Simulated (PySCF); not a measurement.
## Electronic structure of C₂H₅N (ethanimine) in real space

The calculation's input:

```
{"job": {"kind": "sp", "xc": "wB97X", "basis": "ma-def2-TZVP", "d3": "d3bj", "grid": 2}, "charge": 0, "multiplicity": 1}
C      0.806213    -0.153048     0.050665
C     -0.523544     0.524463    -0.066697
N     -1.673407    -0.005894    -0.105206
H      1.339450     0.200790     0.948374
H      1.443638     0.100123    -0.812488
H      0.702754    -1.247321     0.107077
H     -0.483046     1.628010    -0.126394
H     -1.590128    -1.028622    -0.042535
```

Command:

```sh
OMP_NUM_THREADS=1 python redox_run.py task.json out
```

Geometry: PBE0-D3(BJ)/def2-SVP.

The calculation used DFT single point, gas phase, functional wB97X in PySCF 2.14.0, density-fitted response routines.

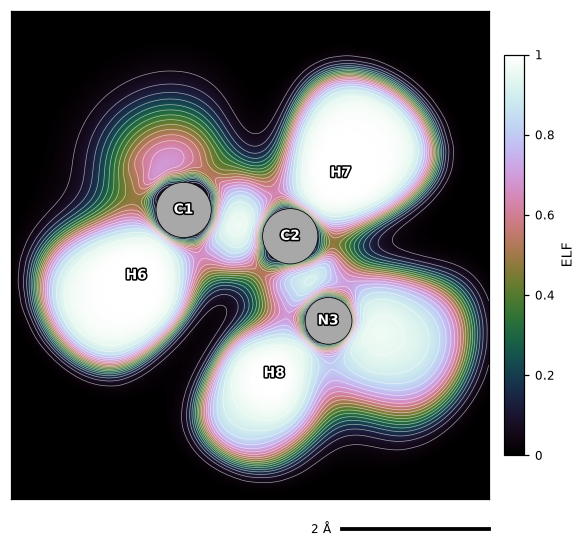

Figure 1. ELF on the plane of atoms N3, C2 and H7. Grey discs cover the atomic cores.

### Interpret the plot.

- The plane passes through C, N and H nuclei.
- C–N (1.27 Å): the ELF peaks at about 0.90 between the atoms (a short, multiple covalent bond).
- C–C (1.50 Å): the ELF peaks at about 0.95 between the atoms; localised, covalent bonding.
- N–H (1.03 Å): the ELF climbs to about 1 towards the hydrogen, as it does in any bond to H (an ordinary covalent bond to hydrogen).
- C–H (1.10 Å): the ELF climbs to about 1 towards the hydrogen: an ordinary covalent bond to hydrogen.
- The ELF also peaks beside N3, away from the bonds: lone-pair regions.

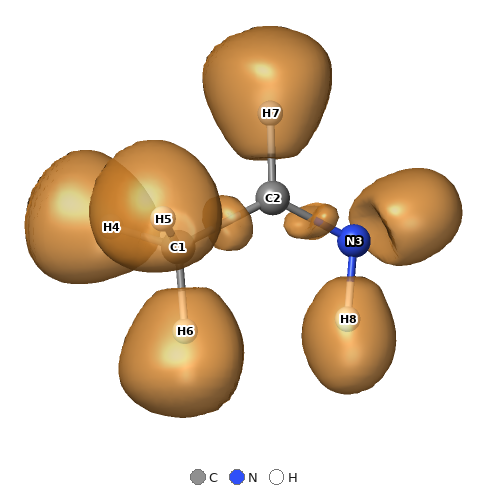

Figure 2. Isosurface of the electron localisation function at 0.85 (orange), seen at a tilt. Core shells and regions of very low density are left out.

### What do the ELF domains correspond to?

The ELF exceeds this value in one region between bonded C–C atoms (shared pairs), one region between bonded C–N atoms (shared pairs), five regions around hydrogen nuclei and one lobe on N, pointing away from the bonds (lone pairs).

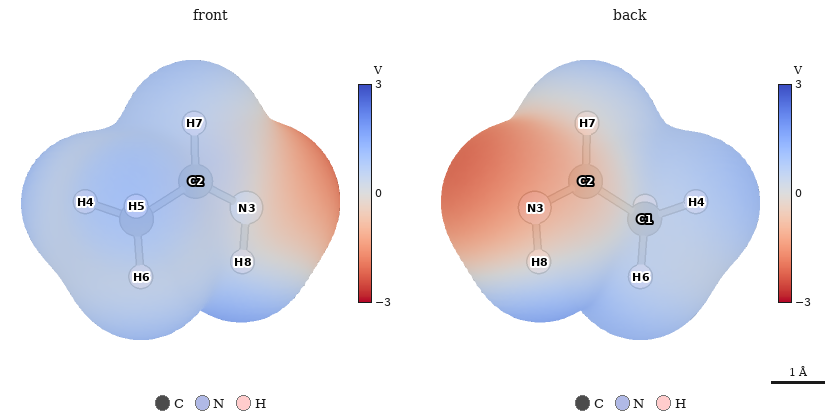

Figure 3. The electrostatic potential painted on the density surface at 0.002 e/bohr³, seen from the front and from behind; red is negative and blue positive.

### Describe the electrostatic potential map.

The most negative region (about −2.1 V) lies over N3, the most positive (about +1.4 V) over H8. N3 is a likely acceptor of a hydrogen bond.

### How polar is the molecule by this calculation?

Its dipole moment is 2.67 D.

Run time: the PySCF run behind this (8 atoms in its input) took 3.5 s of wall time on one thread of Arm Neoverse V2, with a peak memory of 0.54 GiB. The host was shared with other jobs.
